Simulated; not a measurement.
# A thicker film of LiBr (001) from two thinner ones

In a field along its normal an insulating film takes a dipole p. Written as a length, p/(ε₀AE), it should grow by 1 − 1/ε for each ångström added.

Set-up. Plane waves with PAW datasets (the program's set soft_2), PBE; rocksalt films relaxed at a bulk in-plane lattice constant near the measured one, then held in weak fields of both signs with a dipole correction (A is the cell's area, E the outer field).

```tsv
run	distance between the outer atoms (Å)	p/(ε₀AE) (Å)
3 units	5.622	6.179
5 units	11.170	10.080
8 units	19.460	?
```

**Question.** What value belongs in the row marked “?”, and how far can the other rows tell?

Two rows fix a line: slope = (10.080 − 6.179) / (11.170 − 5.622) = 0.7031, intercept 2.2263. That slope means ε = 1/(1 − 0.7031) = 3.37. At 19.460 it gives 0.7031 × 19.460 + 2.2263 = 15.909 Å, beyond the rows fitted. Rounding of the rows alone allows about ±0.003 Å there; two rows can't show whether the line holds.

The run itself gives 15.938 Å: a miss of +0.029 Å, or 0.2 % of the value. The length is met to within 1 %, though ε is more sensitive than the length: the two thickest films give ε = 3.41.

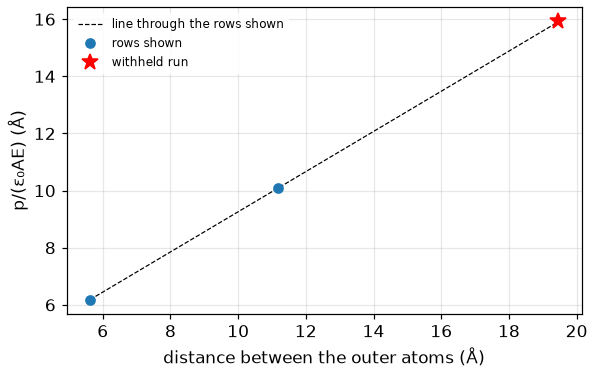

The fit and the withheld run.

Caveats: This is the electronic response alone. A unit is one step of the cut along the normal (a plane, a pair of planes or a cell), and the layers relax along it, away from their bulk spacing where the functional's lattice constant differs from the one held.

Wall times in the study that this comes from, which may hold more runs than are used here (LiBr), all on 8 threads of Arm Neoverse V2, shared host:

| run | level | atoms | k-mesh | cutoff | runs | wall time |
| --- | --- | --- | --- | --- | --- | --- |
| relaxation of atoms | PBE | 6 | 8×8×1 | 420 eV | 3 | 4.7 to 5.4 s each |
| SCF | PBE | 6 | 8×8×1 | 420 eV | 3 | 1.8 to 2 s each |
| relaxation of atoms | PBE | 10 | 8×8×1 | 420 eV | 3 | 9.6 to 11 s each |
| SCF | PBE | 10 | 8×8×1 | 420 eV | 3 | 3.2 to 3.7 s each |
| relaxation of atoms | PBE | 16 | 8×8×1 | 420 eV | 3 | 21 to 24 s each |
| SCF and DOS | PBE | 16 | 8×8×1 | 420 eV | 1 | 7.5 s |
| SCF | PBE | 16 | 8×8×1 | 420 eV | 2 | 8.3 to 8.5 s each |
| SCF and bands | PBE | 2 | 10×10×10 | 420 eV | 1 | 0.49 s |
| align-bands (post-processing) | PBE | 16 | – | – | 2 | 0.05 to 0.06 s each |
| SCF | HSE06 | 2 | 6×6×6 | 420 eV | 1 | 1.9 s |

[Logs are printed without paths, hosts, clocks, repeated set-up lines and the standing remarks that a program may print on its own settings, such as how far it seeks lower states.]
